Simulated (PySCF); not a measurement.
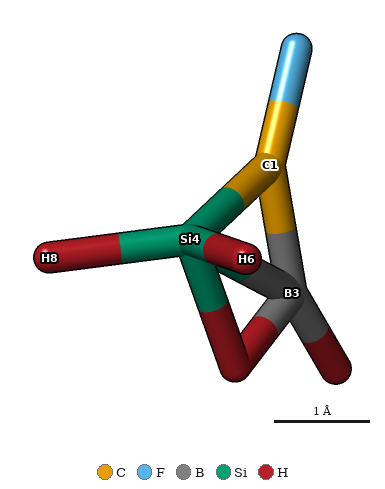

The input geometry (stick view, seen at a tilt; atoms are numbered from 1 in the order of the input). Bond lengths as drawn: B–C 1.43 Å, B–H 1.20 to 1.36 Å, B–Si 2.15 Å, C–F 1.32 Å, C–Si 1.79 Å and H–Si 1.50 to 1.64 Å.

## Excited-state calculation of CH4BFSi

CH4BFSi, computed with TDDFT CAM-B3LYP/def2-SVPD, vertical, gas phase, core orbitals frozen in the response (PySCF 2.14.0).

The geometry comes from this level: PBE0-D3(BJ)/def2-SVP.

**What the program printed**
```
coarse grid: 7368 points
cycle   1  E = -454.2321467387  dE =  5.176e-01  |g| = 4.014e-01  |ddm| = 3.446e+00
cycle   2  E = -454.2406183112  dE = -8.472e-03  |g| = 4.158e-01  |ddm| = 8.610e-01
cycle   3  E = -454.2720929720  dE = -3.147e-02  |g| = 6.859e-02  |ddm| = 3.684e-01
cycle   4  E = -454.2728836855  dE = -7.907e-04  |g| = 1.781e-02  |ddm| = 8.846e-02
cycle   5  E = -454.2729790152  dE = -9.533e-05  |g| = 5.465e-03  |ddm| = 4.100e-02
cycle   6  E = -454.2729889238  dE = -9.909e-06  |g| = 7.401e-04  |ddm| = 1.101e-02
final grid: 67440 points
cycle   7  E = -454.3355094106  dE = -1.436e-05  |g| = 3.174e-03  |ddm| = 3.555e-02
cycle   8  E = -454.3355085413  dE =  8.693e-07  |g| = 3.928e-03  |ddm| = 6.052e-03
cycle   9  E = -454.3355112841  dE = -2.743e-06  |g| = 1.340e-04  |ddm| = 2.669e-03
cycle  10  E = -454.3355112894  dE = -5.304e-09  |g| = 5.622e-05  |ddm| = 3.671e-04
cycle  11  E = -454.3355112902  dE = -7.606e-10  |g| = 2.650e-05  |ddm| = 1.264e-04
```

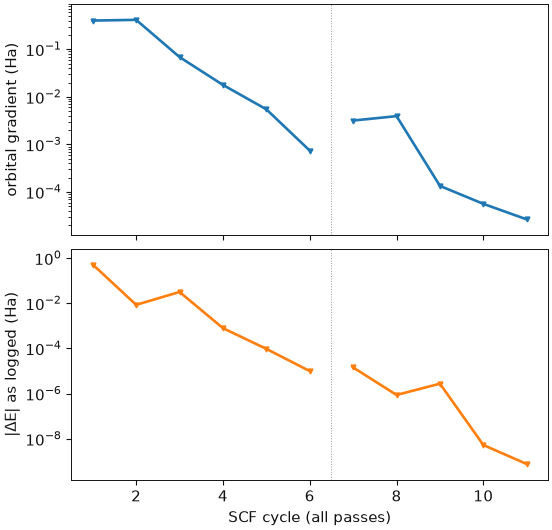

Convergence of the self-consistent field: orbital gradient and size of the energy change against the SCF cycle. The dotted line marks the change from a coarse to the final integration grid. The first 6 cycles use a coarse grid, the final grid takes over at cycle 7, and the field converges after 11 cycles in all.

```
converged SCF energy = -454.3355112902

Static polarisability (au): isotropic 54.986, principal 45.216 53.515 66.225

Singlet excitations
state   eV       nm        f      main configurations
  1   4.5071    275.1   0.00001   H->L 0.97
  2   5.4665    226.8   0.02333   H->L+3 0.66, H->L+1 0.26
  3   6.0016    206.6   0.09819   H->L+2 0.73, H-1->L 0.20
  4   6.0680    204.3   0.00059   H->L+1 0.67, H->L+3 0.27
  5   6.4363    192.6   0.02146   H-1->L 0.74, H->L+2 0.20
  6   6.6486    186.5   0.01886   H->L+4 0.89

Triplet excitations (Tamm-Dancoff, eV): 4.2010 4.3168
Vertical ionisation energy (delta-SCF) = 8.9555 eV
```

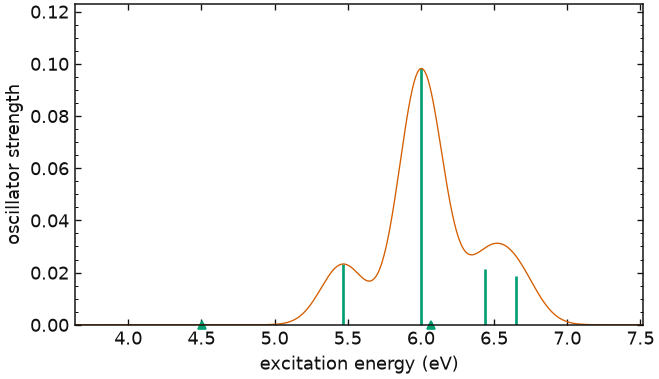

Computed excitations as sticks (degenerate states added up, dark ones marked on the axis), with a Gaussian envelope of 0.35 eV full width at half maximum, scaled to the tallest. Of the 6 states the lowest lies at 4.51 eV (f = 0.000); the strongest line is at 6.00 eV, or 207 nm (f = 0.098).

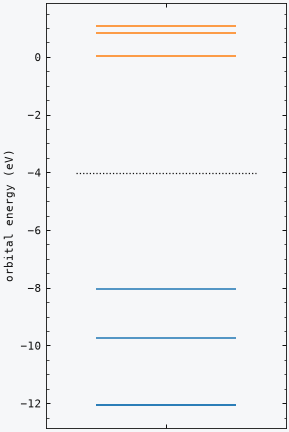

Orbital energies near the frontier; the dotted line parts filled from empty levels, and levels within 0.02 eV of each other stand side by side. Highest filled −8.06 eV, lowest empty 0.02 eV, 8.08 eV apart.

This output came from the following input.

**Input file**
```
{"job": {"kind": "uv", "xc": "CAM-B3LYP", "basis": "def2-SVPD", "nstates": 6, "ntriplets": 2, "ip": true}, "charge": 0, "multiplicity": 1}
C      1.075544     0.094932    -0.124996
F      2.332623     0.461349    -0.315079
B      0.355001    -1.093723     0.203720
Si    -0.560747     0.818986    -0.133013
H      0.329897    -2.262711     0.471168
H     -1.152859     1.603693     0.994621
H     -0.959152    -0.729268     0.236791
H     -1.374497     1.078605    -1.361020
```

The first line tells a small driver script what to run in PySCF; the rest is the geometry in Å.

Launch command:
```bash
OMP_NUM_THREADS=1 python <driver script> task.json out
```

**Results in brief**

| quantity | value |
| --- | --- |
| outcome | converged |
| total energy | −454.335511 hartree |
| HOMO | −8.06 eV |
| LUMO | 0.02 eV |
| dipole moment | 2.64 D |
| mean polarisability | 54.99 a.u. |
| vertical ionisation energy | 8.96 eV |
| lowest singlet excitation | 4.51 eV |
| hardware | 1 CPU thread, shared host |
| wall time | 15 s |
| peak memory | 0.55 GiB |

Hardware: one thread of AMD EPYC 7R43. The machine was shared with other jobs.
